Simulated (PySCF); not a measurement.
C₅H₁₂N₂OSi₂ (SMILES CC(=O)N[SiH2]C[SiH2]CC#N)

Input file:

```
{"job": {"kind": "nmr", "xc": "PBE0", "basis": "pcSseg-1"}, "charge": 0, "multiplicity": 1}
C      2.183646     1.928944     0.112289
C      1.691674     0.524314    -0.120010
O      1.944160    -0.416618     0.609774
N      0.929538     0.327082    -1.215780
Si     0.421055    -1.315106    -1.559051
C     -0.614930    -2.101061    -0.168476
Si    -2.084642    -1.112242     0.502891
C     -1.446354     0.459332     1.415768
C     -1.304211     1.553405     0.519608
N     -1.194465     2.422443    -0.219901
H      2.849876     2.216898    -0.699045
H      2.720649     1.983965     1.055351
H      1.339083     2.615463     0.125588
H      0.671372     1.129568    -1.766398
H      1.628816    -2.100225    -1.811173
H     -0.382690    -1.126600    -2.770807
H      0.056520    -2.327323     0.659980
H     -0.984779    -3.058811    -0.532720
H     -3.013809    -0.694923    -0.552610
H     -2.809073    -1.890490     1.520220
H     -2.137471     0.748858     2.208003
H     -0.474372     0.252512     1.866428
```

Command:

```sh
OMP_NUM_THREADS=1 python probes_run.py task.json out
```

Geometry: GFN2-xTB.

The calculation used PBE0/pcSseg-1, SCF density, gas phase, non-relativistic in PySCF.

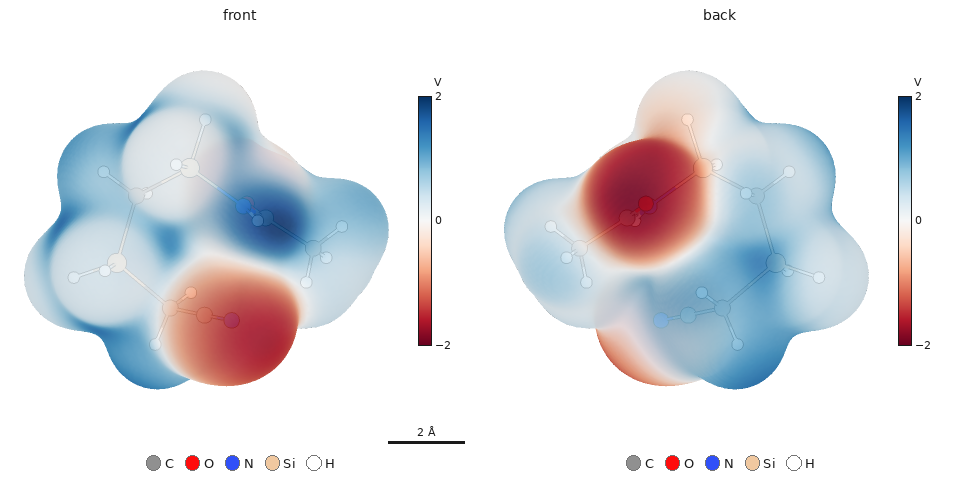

Figure 1. The molecular electrostatic potential painted on the density surface at 0.002 e/bohr³, seen from the front and from behind; red is negative and blue positive.

**Where is the surface potential most negative and most positive?**

The most negative region (about −1.8 V) lies over O3, the most positive (about +1.7 V) over H14. O3 is a likely acceptor of a hydrogen bond.

**What dipole moment does the calculation give?**

Its dipole moment is 1.47 D.

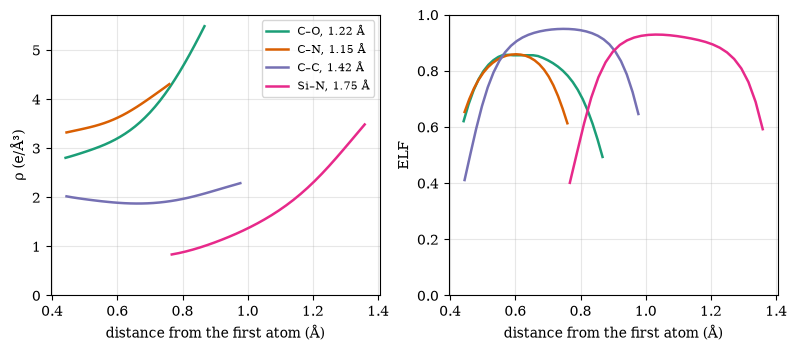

Figure 2. Total electron density and ELF along straight lines between neighbouring atoms. The curves leave out the atomic cores.

**What kind of bonding do the profiles show?**

C–O (1.22 Å): ρ at the midpoint is about 3.2 e/Å³; the ELF peaks at about 0.85 between the atoms (a multiple bond).
C–N (1.15 Å): ρ at the midpoint is about 3.5 e/Å³; the ELF peaks at about 0.85 between the atoms: a multiple bond.
C–C (1.42 Å): ρ at the midpoint is about 1.9 e/Å³; the ELF peaks at about 0.95 between the atoms; a covalent bond.
Si–N (1.75 Å): ρ at the midpoint is about 1 e/Å³; the ELF peaks at about 0.95 between the atoms; a polar covalent bond.

The PBE0/pcSseg-1 NMR shielding run behind this (22 atoms in its input) took 77 s of wall time on one thread of Arm Neoverse V2, with a peak memory of 1.1 GiB. The host was shared with other jobs.
